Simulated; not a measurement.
# What other settings do to the phonons of LiWO2 (built on the sites of a database entry of LiMoO2)

Aim: a phonon run on LiWO2 (built on the sites of a database entry of LiMoO2) at the usual settings, then tests of other inputs against it.

Program: an electronic-structure code. Level of theory: DFT PBEsol, scalar-relativistic, plane waves, norm-conserving pseudopotentials. Results are calculated unless marked as measured.

The structure was built from a prototype and need not be the compound's stable phase.

## (1) Set-up

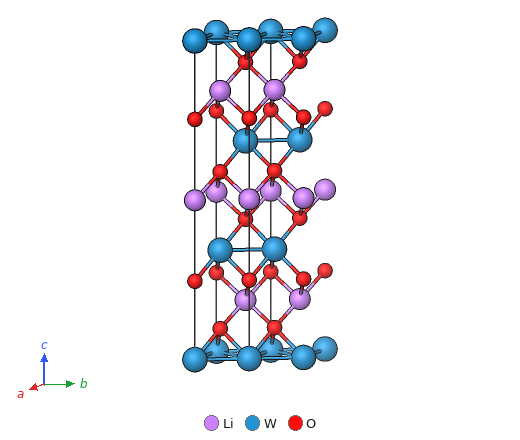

Start, viewed slightly off an axis; lithium purple, tungsten blue, oxygen red. 1×2×1 cells are drawn. This picture shows the conventional cell, with its axes. Some periodic images of atoms are drawn too.

## (2) Modes at Γ

The cell comes from relaxations at this level that are not shown. The zone centre is the only wavevector solved here; it holds the modes that light can see, as far as symmetry allows. No field response is asked, since the mesh shows no gap.

input.yaml

```yaml
crystal:
  lattice:
    - [1.3756006506, 0.7942017577, 5.4198499616]
    - [-1.3756006506, 0.7942017577, 5.4198499616]
    - [0.0, -1.58840846, 5.4198492371]
  atoms:
    - { symbol: Li, position: [0.5, 0.5, 0.5] }
    - { symbol: W, position: [0.0, 0.0, 0.0] }
    - { symbol: O, position: [0.2461160642, 0.2461160642, 0.2461160642] }
    - { symbol: O, position: [0.7538839358, 0.7538839358, 0.7538839358] }
kpoints:
  mp_grid: { grid: [18, 18, 18] }
hamiltonian:
  xc: pbesol
  pseudopotentials: { kind: nc }
scf:
  occupations: { method: methfessel_paxton, width: 0.2 }
output:
  eigenvalues: true
phonons:
  method: dfpt
```

Run with:

```console
dft run input.yaml --threads 8 --pin off --max-ram 14336MiB --backend cpu --events-out ev --progress --plain --runs-dir out
```

Numbers of over 12 decimals in the logs are rounded to 6 here.

Output:

```text
Engine: dft, x86_64-unknown-linux-gnu
Pseudopotentials: kind: nc
Pseudopotential: Li, nc, valence charge 3, recommended cutoff 1006.821291 eV (normal), Li.nc.paw (PseudoDojo's, or run here from an input of PseudoDojo's: the run reads no file of this project's for it)
Pseudopotential: W, nc, valence charge 14, recommended cutoff 1006.821291 eV (normal), W.nc.paw (PseudoDojo's, or run here from an input of PseudoDojo's: the run reads no file of this project's for it)
Pseudopotential: O, nc, valence charge 6, recommended cutoff 1142.878222 eV (normal), O.nc.paw (PseudoDojo's, or run here from an input of PseudoDojo's: the run reads no file of this project's for it)
Functional definition: PBEsol
  exchange = pbesol_x
  correlation = pbesol_c
Crystal: 4 atoms, lattice volume = 35.527 Å³
Basis set: ecut = 1142.878222 eV, 3143 PW (Γ), exchange–correlation on 128×128×128 points (8 copies of the dense FFT grid, shifted against one another)
Bands: 19, of which v1, the nominal top of the filled ones, is band 15 counted from 1 (14 counted from 0)
Symmetry: 12 space group operations
k-points: 1550 of 5832 (irreducible under 2 space group operations, time reversal used)
Non-local potential: Li, projectors of the file, l = 0: 2, l = 1: 2
Non-local potential: W, projectors of the file, l = 0: 2, l = 1: 2, l = 2: 2, l = 3: 2
Non-local potential: O, projectors of the file, l = 0: 2, l = 1: 2, l = 2: 1
Initial density: superposition of atomic densities (chi_scale 0.1, normalization cell, long waves kept (reshape's long-wave potential 0.09 eV rms))
Initial wavefunctions: pseudopotential atomic-orbital guess
Functional: x = pbesol(κ = 0.804, μ = 0.123457), c = pbesol(β = 0.046)
SCF iter   1: F=—  HF=-3158.432727 eV  |F-HF|=—  |Δ(HF+E_count)|=         —  Δρ=6.21e-2  dr2=8.24e-1  ethr=3.10e-3  ⟨swp⟩=5.6  Hψ=140181  notcnv=0
preconditioner: auto → none  [metal: Δε(μ)=0.002 eV  Ē_g=12.438 eV  σ=0.200 eV  W_gap=0.01  n_scr=4 (ndim 8)  ℏωp=27.2 eV  f_vac=0.000  D(μ)=0.88/eV (n_scr^D=2)  sad-step TF]
SCF iter   2: F=—  HF=-3158.270594 eV  |F-HF|=—  |Δ(HF+E_count)|=   1.62e-1  S|Δr|=    0.00e0  Δρ=3.30e-2  dr2=1.85e-1  ethr=2.84e-3  ⟨swp⟩=1.1  Hψ=42065  notcnv=0  defer=21
SCF iter   3: F=—  HF=-3158.265752 eV  |F-HF|=—  |Δ(HF+E_count)|=   4.84e-3  S|Δr|=    0.00e0  Δρ=2.12e-2  dr2=1.81e-1  ethr=6.37e-4  ⟨swp⟩=2.0  Hψ=56414  notcnv=0  defer=21
SCF iter   4: F=—  HF=-3158.229727 eV  |F-HF|=—  |Δ(HF+E_count)|=   3.60e-2  S|Δr|=    0.00e0  Δρ=3.50e-3  dr2=3.26e-3  ethr=6.25e-4  ⟨swp⟩=1.4  Hψ=45419  notcnv=0  defer=374
SCF iter   5: F=—  HF=-3158.229562 eV  |F-HF|=—  |Δ(HF+E_count)|=   1.65e-4  S|Δr|=    0.00e0  Δρ=1.24e-3  dr2=3.27e-4  ethr=1.12e-5  ⟨swp⟩=2.0  Hψ=43844  notcnv=0  defer=461
SCF iter   6: F=—  HF=-3158.229599 eV  |F-HF|=—  |Δ(HF+E_count)|=   3.72e-5  S|Δr|=    0.00e0  Δρ=2.98e-4  dr2=9.36e-6  ethr=1.13e-6  ⟨swp⟩=2.3  Hψ=40874  notcnv=0  defer=461
SCF iter   7: F=—  HF=-3158.229611 eV  |F-HF|=—  |Δ(HF+E_count)|=   1.21e-5  S|Δr|=    0.00e0  Δρ=5.07e-5  dr2=2.70e-7  ethr=3.23e-8  ⟨swp⟩=2.1  Hψ=46508  notcnv=0  defer=461
SCF iter   8: F=—  HF=-3158.229711 eV  |F-HF|=—  |Δ(HF+E_count)|=   9.99e-5  S|Δr|=    0.00e0  Δρ=6.68e-6  dr2=4.81e-9  ethr=9.31e-10  ⟨swp⟩=2.1  Hψ=46905  notcnv=0  defer=461
SCF iter   9: F=—  HF=-3158.229711 eV  |F-HF|=—  |Δ(HF+E_count)|=   6.23e-9  S|Δr|=    0.00e0  Δρ=1.06e-6  dr2=9.51e-11  ethr=1.66e-11  ⟨swp⟩=2.1  Hψ=51623  notcnv=0  defer=461
SCF iter  10: F=-3158.229711 eV  HF=-3158.229711 eV  |F-HF|=1.36e-12  |Δ(HF+E_count)|=  1.21e-10  S|Δr|=    0.00e0  Δρ=9.42e-8  dr2=1.01e-12  ethr=1.00e-12  ⟨swp⟩=10.5  Hψ=196333  notcnv=0
SCF 1 converged in 10 iterations: F = -3158.229711 eV  dr2 = 1.01e-12
DFPT response loops at Γ: preconditioner auto → Kerker (q_TF=auto, 2.638 Å⁻¹) (partly filled bands, converged f_vac=0.000); β = 1.00, the filter's whole step (`scf.mixing.beta` (0.50) is not read by the response loops under this deck's `scf.mixing.preconditioner`; to damp them name `kerker` or `kerker_dos`, under which they read `scf.mixing.beta`, and type it under 1.00, their step now; both keys bind the ground state too); Broyden in place of MSR1
the response loops of the zone centre start from zero, take more passes and end by a threshold: the memory limit or budget leaves too little room for the subspace of the ground state's own states beside the solves, or none could be made (phonons.method)
SCF converged after 10 iterations
Stability not checked: this state was not tested for a lower state beside it, because cold or Methfessel-Paxton smearing, or corrected tetrahedra, fill the levels in a way that the test cannot read (fill_not_monotonic; see scf.lower_state_search)
Free energy (F): -3158.229711 eV
Harris-Foulkes:  -3158.229711 eV  (|F-HF|=1.36e-12)
Internal energy: -3158.229148 eV  (E = F + TS)
E sigma→0 (E₀):  -3158.229570 eV
Entropy (-TS):   -0.000563 eV (-0.141 meV/atom)
Fermi energy:    15.259625 eV
Step filling:    the computed levels leave a gap of 0.0002 eV = 0.0 smearing widths at the electron count; against every level under it full and every level over it empty, smearing changes F+E_penalty+E_count by -0.429 meV and its σ→0 estimate by -0.288 meV
--- Per-component energies (eV) ---
  E_band       = -193.402646
  E_kinetic    = 1301.907611
  E_local      = -2162.239465  (includes V_loc(G=0)·N_el)
  E_nonlocal   = 79.856886
  E_hartree    = 606.194107
  E_xc         = -720.331513
  E_vxc        = -625.315888  (∫ρ·V_xc dr)
  E_ewald      = -2263.616774
  E_smearing   = -0.000563  (= −TS)
  E_closure    = 0.000000  (closes the sum)
  Σ components = -3158.229711   (vs F -3158.229711, Δ=0.00e0)
--- Band table (eV; the first three rows and the last of 1550) ---
  k-point 0: bands = [... 11 lower, 11.9004, 11.9004, 12.9136, 14.8693, 14.8693, 18.2428, 18.5124, 18.5124]
  k-point 1: bands = [... 11 lower, 11.6505, 11.8256, 12.9697, 14.7856, 14.9660, 18.3671, 18.4794, 18.5442]
  k-point 2: bands = [... 11 lower, 11.0193, 11.6426, 13.1026, 14.5932, 15.2386, 18.2442, 18.6332, 18.9607]
  k-point 1549: bands = [... 11 lower, 11.8317, 11.8317, 13.7082, 14.9095, 14.9095, 18.4742, 18.4742, 18.6292]
--- Phonons (Γ-DFPT): 6 representative perturbations + reference, on 1550 of 5832 k-points (Σ response iterations 46) ---
  k mesh reduced under 2 symmetry operations, with k and −k counted as one. Each operation leaves every solved perturbation unchanged. A smaller set is not used because it would not reduce the number of displacements times k-points to solve
  ASR residual: 1.371e-4 → 0.000e0 eV/Å²; symmetrization residual: 3.478e-4 eV/Å²
  ASR residual per site (eV/Å²): 4.04e-6 1.37e-4 3.92e-5 3.92e-5
  Γ frequencies (cm⁻¹): 0.00 0.00 0.00 251.42 251.42 387.80 387.80 411.54 411.54 418.89 584.48 655.97
  non-analytic LO–TO correction: not included (Born effective charges unavailable; polar crystals: no LO–TO splitting at Γ)
```

Wall time 16 min (8 threads of Intel Xeon Platinum 8375C at 2.90GHz (Ice Lake), shared host); peak memory 11 GiB; 2 h of CPU time.

Numbers from this step:

```
volume per atom                                         : 8.882 Å³
gap on the k-mesh                                       : 0 eV
sum-rule residual before enforcement                    : 1.37e-4 eV/Å²
point group                                             : -3m
highest optical mode at the zone centre (no LO-TO term) : 656.0 cm⁻¹
lowest optical zone-centre mode                         : 251.4 cm⁻¹
```

Patterns of degenerate modes are one choice out of their space. The modes at Γ (shares of kinetic energy by element, %):

| mode | frequency (cm⁻¹) | symmetry | Li % | W % | O % |
| --- | --- | --- | --- | --- | --- |
| 1 | 0.0 | acoustic | 3 | 83 | 14 |
| 2 | 0.0 | acoustic | 3 | 83 | 14 |
| 3 | 0.0 | acoustic | 3 | 83 | 14 |
| 4 | 251.4 | Eu | 89 | 7 | 4 |
| 5 | 251.4 | Eu | 89 | 7 | 4 |
| 6 | 387.8 | Eu | 8 | 10 | 81 |
| 7 | 387.8 | Eu | 8 | 10 | 81 |
| 8 | 411.5 | Eg | 0 | 0 | 100 |
| 9 | 411.5 | Eg | 0 | 0 | 100 |
| 10 | 418.9 | A2u | 90 | 0 | 9 |
| 11 | 584.5 | A2u | 7 | 17 | 76 |
| 12 | 656.0 | A1g | 0 | 0 | 100 |

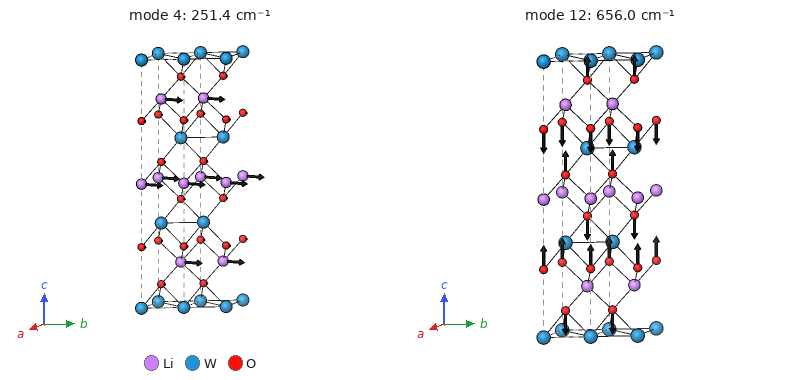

Displacement patterns of modes 4 and 12 at Γ; arrows are exaggerated. 1×2×1 conventional cells are drawn. Some periodic images of atoms are drawn too.

Before it was imposed, the acoustic sum rule was missed by 1.4e-4 eV/Å². Small misses are needed for a sound result but don't prove that mesh and cutoff are converged. The lowest optical mode is real, 251 cm⁻¹.

## (3) Test: a supercell key

The change under test: a supercell key. Against the base run the input also has a cap on SCF iterations.

input.yaml, as its differences from that of step 2:

```diff
@@ -17,2 +17,3 @@
   occupations: { method: methfessel_paxton, width: 0.2 }
+  max_iter: 70
 output:
@@ -21 +22,2 @@
   method: dfpt
+  supercell: [2, 2, 2]
```

Output:

```text
Error: invalid value for `phonons.supercell`: set with method: dfpt — a finite-displacement knob: the key is read under method: fd alone, which displaces atoms in that supercell; dfpt displaces nothing. How far the force constants reach is set under fd by supercell's repeats or qmesh's divisions, and under dfpt by the divisions of qmesh, the mesh of wave vectors that it solves, the costly one; without qmesh dfpt forms no density of states and no thermodynamic sums. Remove supercell
```

The job ended after 0.03 s (8 threads; peak memory 0.042 GiB).

The input was rejected at the start.

The program's message: “Error: invalid value for `phonons.supercell`: set with method: dfpt — a finite-displacement knob: the key is read under method: fd alone, which displaces atoms in that supercell; dfpt displaces nothin …”

The fault put into the input: a supercell asked of linear response.

## (4) Test: a typed displacement of 0.0005 Å

The change under test: a typed displacement of 0.0005 Å. A short step drowns in force noise and a long one picks up anharmonic terms. Against the base run the input also has finite displacements, to which this key belongs, in place of linear response, in the unit cell.

input.yaml, as its differences from that of step 3:

```diff
@@ -17,3 +17,2 @@
   occupations: { method: methfessel_paxton, width: 0.2 }
-  max_iter: 70
 output:
@@ -21,3 +20,4 @@
 phonons:
-  method: dfpt
-  supercell: [2, 2, 2]
+  method: fd
+  supercell: [1, 1, 1]
+  amplitude: 0.0005
```

Output:

```text
[...]
Crystal: 4 atoms, lattice volume = 35.527 Å³
Basis set: ecut = 1142.878222 eV, 3143 PW (Γ), exchange–correlation on 128×128×128 points (8 copies of the dense FFT grid, shifted against one another)
Bands: 19, of which v1, the nominal top of the filled ones, is band 15 counted from 1 (14 counted from 0)
[... 1 set-up line as in the run before ...]
k-points: 580 of 5832
[...]
SCF iter   1: F=—  HF=-3158.432719 eV  |F-HF|=—  |Δ(HF+E_count)|=         —  Δρ=6.21e-2  dr2=8.24e-1  ethr=3.10e-3  ⟨swp⟩=5.6  Hψ=52667  notcnv=0
[...]
SCF iter  10: F=-3158.229711 eV  HF=-3158.229711 eV  |F-HF|=9.09e-13  |Δ(HF+E_count)|=  1.20e-10  S|Δr|=    0.00e0  Δρ=9.40e-8  dr2=9.88e-13  ethr=1.00e-12  ⟨swp⟩=8.8  Hψ=75854  notcnv=0
SCF 1 converged in 10 iterations: F = -3158.229711 eV  dr2 = 9.88e-13
Symmetry: 2 space group operations
k-points: 1550 of 5832 (time reversal used)
[...]
iter 1 solved again at ethr=2.80e-9 eV; its pass at ethr=3.10e-3 eV (dr2=8.11e-7 eV) is discarded
[...]
SCF iter   9: F=-3158.229708 eV  HF=-3158.229708 eV  |F-HF|=0.00e0  |Δ(HF+E_count)|=    0.00e0  S|Δr|=    0.00e0  Δρ=1.82e-8  dr2=1.23e-13  ethr=1.00e-12  ⟨swp⟩=4.7  Hψ=140030  notcnv=0
SCF 2 converged in 9 iterations: F = -3158.229708 eV  dr2 = 1.23e-13
[...]
SCF iter   8: F=-3158.229711 eV  HF=-3158.229711 eV  |F-HF|=9.09e-13  |Δ(HF+E_count)|=  1.36e-12  S|Δr|=    0.00e0  Δρ=1.29e-8  dr2=1.04e-14  ethr=1.00e-12  ⟨swp⟩=4.7  Hψ=134471  notcnv=0
SCF 3 converged in 8 iterations: F = -3158.229711 eV  dr2 = 1.04e-14
[...]
SCF iter   8: F=-3158.229710 eV  HF=-3158.229710 eV  |F-HF|=9.09e-13  |Δ(HF+E_count)|=  4.55e-13  S|Δr|=    0.00e0  Δρ=4.38e-8  dr2=1.24e-13  ethr=1.00e-12  ⟨swp⟩=4.2  Hψ=155051  notcnv=0
SCF 4 converged in 8 iterations: F = -3158.229710 eV  dr2 = 1.24e-13
[...]
SCF iter   5: F=-3158.229709 eV  HF=-3158.229709 eV  |F-HF|=9.09e-13  |Δ(HF+E_count)|=  1.36e-12  S|Δr|=    0.00e0  Δρ=4.71e-8  dr2=2.07e-13  ethr=1.00e-12  ⟨swp⟩=4.0  Hψ=135014  notcnv=0
SCF 5 converged in 5 iterations: F = -3158.229709 eV  dr2 = 2.07e-13
SCF converged after 10 iterations
[...]
Free energy (F): -3158.229711 eV
[...]
Internal energy: -3158.229148 eV  (E = F + TS)
E sigma→0 (E₀):  -3158.229570 eV
Entropy (-TS):   -0.000563 eV (-0.141 meV/atom)
Fermi energy:    15.259625 eV
[...]
--- Forces (eV/Å), atoms counted from 1 ---
  atom   1  Li     0.00000000    -0.00000000     0.00000000
  atom   2  W     -0.00000000    -0.00000000     0.00000000
  atom   3  O     -0.00000000     0.00000000    -0.00027331
  atom   4  O     -0.00000000    -0.00000000     0.00027331
  max |Σ_I F_I| component: 1.85e-17 eV/Å
--- Band table (eV; the first three rows and the last of 580) ---
  k-point 0: bands = [... 11 lower, 11.9004, 11.9004, 12.9136, 14.8693, 14.8693, 18.2428, 18.5124, 18.5124]
  k-point 1: bands = [... 11 lower, 11.6505, 11.8256, 12.9697, 14.7856, 14.9660, 18.3671, 18.4794, 18.5442]
  k-point 2: bands = [... 11 lower, 11.0193, 11.6426, 13.1026, 14.5932, 15.2386, 18.2442, 18.6332, 18.9607]
  k-point 579: bands = [... 11 lower, 11.8317, 11.8317, 13.7082, 14.9095, 14.9095, 18.4742, 18.4742, 18.6292]
--- Phonons: 4 displaced members + reference (amplitude 0.0005 Å, Σ member SCF iterations 30) ---
  symmetry images taken by strict's conditions (phonons.symmetry_images: auto; settled by no image being taken that strict refuses)
  ASR residual: 3.484e-4 → 0.000e0 eV/Å²; symmetrization residual: 1.008e-4 eV/Å²
  largest component of a force at the reference: 2.7e-4 eV/Å
  ASR residual per site (eV/Å²): 6.36e-5 1.05e-4 3.48e-4 3.48e-4
[...]
density of states and harmonic sums: on the 26×26×26 q-mesh, interpolated from the force constants of a 1×1×1 supercell (no non-analytic term)
  largest difference from the sums on the solved wave vectors: F 4.31e-1 eV, S 6.89e-4 and C_V 2.58e-4 eV/K
  zero-point energy: 0.256073 eV/cell   skipped modes (ω ≤ 0): 3   left out of the sums: 1.42e-5 of the cell's modes: C_V's classical limit lies that fraction below 3 k_B per atom; for a crystal, a wire or a layer, F and S can be off by more, and a phonons.interpolated_qmesh denser along its periods is the remedy for the sampling
```

It took 3 min on 8 threads; peak memory 3.6 GiB.

Numbers from this step:

```yaml
sum_rule_residual_before_enforcement: 3.48e-4 eV/Å²
```

Patterns of degenerate modes are one choice out of their space. The modes at Γ (shares of kinetic energy by element, %):

(Unchanged from step 2.)

With finite displacements and a typed displacement of 0.0005 Å in place of linear response, the modes at Γ move by less than 0.1 cm⁻¹.

## (5) Outcome

```
highest optical mode at the zone centre (no LO-TO term), base                             : 656 cm⁻¹
lowest optical zone-centre mode, base                                                     : 251 cm⁻¹
highest optical mode at the zone centre (no LO-TO term), a typed displacement of 0.0005 Å : 656 cm⁻¹
lowest optical zone-centre mode, a typed displacement of 0.0005 Å                         : 251 cm⁻¹
```

With a supercell key the run was refused at the start: a supercell asked of linear response. With finite displacements and a typed displacement of 0.0005 Å in place of linear response, the modes at Γ move by less than 0.1 cm⁻¹. With no gap, or one that is small against the smearing, the frequencies hang on the k mesh and the smearing, most of all near Kohn anomalies. The phonon runs are without spin polarisation, although the cell has an odd electron count. Spin-orbit coupling is left out, which can matter for the heavy elements here. The starting cell was built on a prototype and not taken from a measurement, so the phase need not exist. These are harmonic frequencies at zero temperature: anharmonic shifts, linewidths and thermal expansion are left out.

[Logs are printed without paths, hosts, clocks, repeated set-up lines and the standing remarks that a program may print on its own settings, such as how far it seeks lower states.]

[Hosts, paths, dates, database ids (printed as entryN), source tags and the programs' standing remarks are cut or masked in the printed files.]
